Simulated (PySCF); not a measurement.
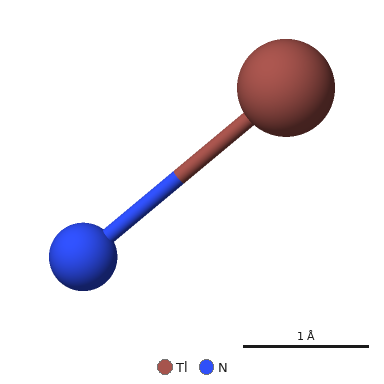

A diatomic species, drawn at its PBE/def2-SVPD (UKS) bond length. The species has charge −1 and is a spin doublet. Singly occupied orbitals: π↑. Program: PySCF 2.14.0; Tl def2-SVPD with ECP60, N def2-SVPD; scalar-relativistic core potentials.

Give the equilibrium distance, the harmonic wavenumber and the dissociation energy to ground-configuration atoms with HF/def2-SVPD (ROHF); M06-L/def2-SVPD (UKS); M06/def2-SVPD (UKS); MP2/def2-SVPD (ROHF); PBE/def2-SVPD (UKS); PBE0/def2-SVPD (UKS); r2SCAN/def2-SVPD (UKS).

The species is TlN⁻.

```json
{"level": "HF/def2-SVPD (ROHF)", "r_e (Å)": "2.078", "ω_e (cm⁻¹)": "621", "D_e (eV)": "−1.01"}
{"level": "M06-L/def2-SVPD (UKS)", "r_e (Å)": "2.166", "ω_e (cm⁻¹)": "480", "D_e (eV)": "2.83"}
{"level": "M06/def2-SVPD (UKS)", "r_e (Å)": "2.145", "ω_e (cm⁻¹)": "510", "D_e (eV)": "2.84"}
{"level": "MP2/def2-SVPD (ROHF)", "r_e (Å)": "2.155", "ω_e (cm⁻¹)": "510", "D_e (eV)": "2.23"}
{"level": "PBE/def2-SVPD (UKS)", "r_e (Å)": "2.154", "ω_e (cm⁻¹)": "501", "D_e (eV)": "3.09"}
{"level": "PBE0/def2-SVPD (UKS)", "r_e (Å)": "2.137", "ω_e (cm⁻¹)": "473", "D_e (eV)": "2.35"}
{"level": "r2SCAN/def2-SVPD (UKS)", "r_e (Å)": "2.152", "ω_e (cm⁻¹)": "473", "D_e (eV)": "2.41"}
```

The determinant isn't a pure spin state (⟨S²⟩ up to 0.95).
